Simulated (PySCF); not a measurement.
NMR shielding calculation, with input and output: C3H2F2

- system: C3H2F2
- method: GIAO BHandHLYP/pcseg-1 NMR shielding, non-relativistic, gas phase (PySCF 2.14.0)

The geometry comes from this level: GFN2-xTB. Figures and captions count atoms from 1; the log counts them from 0 in places.

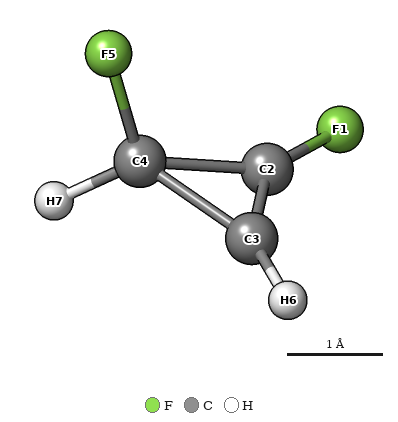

**Figure 1.** The input geometry (ball-and-stick view, seen at a tilt; atoms are numbered from 1 in the order of the input).

Input
```
{"job": {"kind": "nmr", "xc": "BHandHLYP", "basis": "pcseg-1", "pop": true}, "charge": 0, "multiplicity": 1}
F     -0.870268     1.638316     1.085201
C     -0.466833     0.608884     0.381769
C     -0.710076    -0.302336    -0.516707
C      0.655288    -0.301736     0.111796
F      1.716400     0.166080    -0.633059
H     -1.342226    -0.741492    -1.247791
H      1.021048    -1.062810     0.791713
```

The first line tells a small driver script what to run in PySCF; the rest is the geometry in Å.

Run on 1 CPU thread, shared host.

Launch command:
```bash
OMP_NUM_THREADS=1 python <driver script> task.json out
```

Output
```
coarse grid: 6672 points
cycle   1  E = -314.7759075816  dE =  1.017e+00  |g| = 5.737e-01  |ddm| = 2.763e+00
cycle   2  E = -314.7726021822  dE =  3.305e-03  |g| = 6.391e-01  |ddm| = 8.691e-01
cycle   3  E = -314.8414639816  dE = -6.886e-02  |g| = 4.399e-02  |ddm| = 4.805e-01
cycle   4  E = -314.8419228631  dE = -4.589e-04  |g| = 8.905e-03  |ddm| = 4.598e-02
cycle   5  E = -314.8419456891  dE = -2.283e-05  |g| = 4.322e-03  |ddm| = 1.989e-02
cycle   6  E = -314.8419502639  dE = -4.575e-06  |g| = 8.778e-04  |ddm| = 4.705e-03
final grid: 67576 points
cycle   7  E = -314.8726724855  dE = -8.266e-06  |g| = 2.686e-03  |ddm| = 9.001e-03
cycle   8  E = -314.8726722457  dE =  2.398e-07  |g| = 3.091e-03  |ddm| = 4.369e-03
cycle   9  E = -314.8726739012  dE = -1.656e-06  |g| = 1.536e-04  |ddm| = 2.156e-03
cycle  10  E = -314.8726739061  dE = -4.866e-09  |g| = 7.477e-05  |ddm| = 2.277e-04
cycle  11  E = -314.8726739074  dE = -1.309e-09  |g| = 1.786e-05  |ddm| = 9.070e-05
cycle  12  E = -314.8726739075  dE = -6.776e-11  |g| = 6.674e-06  |ddm| = 2.138e-05
```

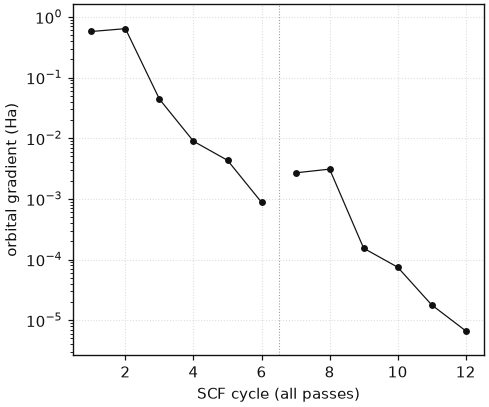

**Figure 2.** Convergence of the self-consistent field: orbital gradient against the SCF cycle. The dotted line marks the change from a coarse to the final integration grid. The first 6 cycles use a coarse grid, the final grid takes over at cycle 7, and the field converges after 12 cycles in all.

```
converged SCF energy = -314.8726739075

GIAO shielding tensors (ppm)
atom      isotropic    diamagn.    paramagn.     s11        s22        s33       span
  0 F      331.788     471.484    -139.697    190.299    293.119    511.944    321.645
  1 C       34.518     250.311    -215.794    -85.247     85.726    103.075    188.322
  2 C      102.819     258.281    -155.462     18.756    104.908    184.793    166.037
  3 C      124.694     239.640    -114.946     76.797     92.571    204.715    127.918
  4 F      345.633     474.165    -128.532    268.023    334.307    434.570    166.546
  5 H       26.203      30.945      -4.742     23.690     24.917     30.001      6.312
  6 H       26.863      28.121      -1.258     21.612     26.525     32.452     10.840
```

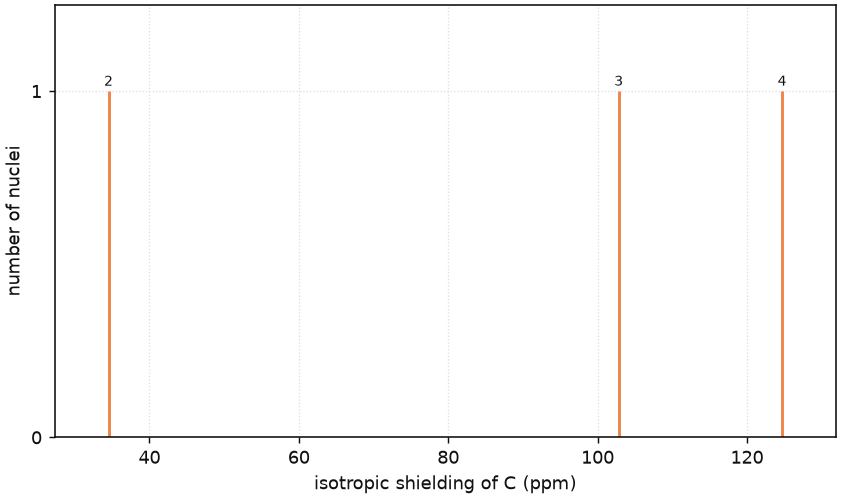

**Figure 3.** Isotropic shieldings of the carbon nuclei in this fixed geometry, labelled by atom number; shielding grows to the right, so chemical shift grows to the left. The least shielded is C2 (34.5 ppm), the most shielded C4 (124.7 ppm).

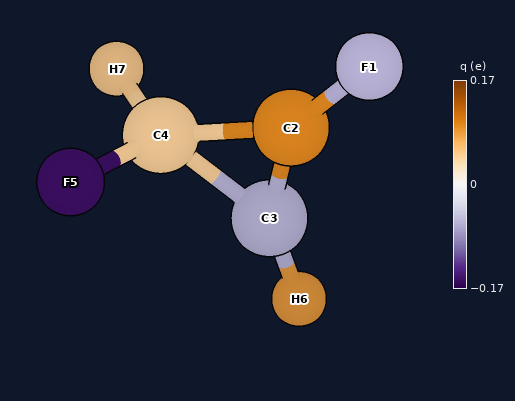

**Figure 4.** Hirshfeld charges, as the colour of each atom (ball-and-stick view, seen at a tilt; atoms are numbered from 1 in the order of the input). By element: F −0.16 to −0.06, C −0.06 to +0.10 and H +0.05 to +0.09 e.

Key numbers

```tsv
quantity	value
outcome	converged
total energy	−314.872674 hartree
HOMO	−9.64 eV
LUMO	1.14 eV
dipole moment	2.18 D
isotropic shielding, F	331.8 to 345.6 ppm
isotropic shielding, C	34.5 to 124.7 ppm
isotropic shielding, H	26.2 to 26.9 ppm
wall time	3.6 s
peak memory	0.41 GiB
```

Notes

Settings chosen away from the usual ones: BHandHLYP/pcseg-1.

Hardware: one thread of Arm Neoverse V1. The machine was shared with other jobs.
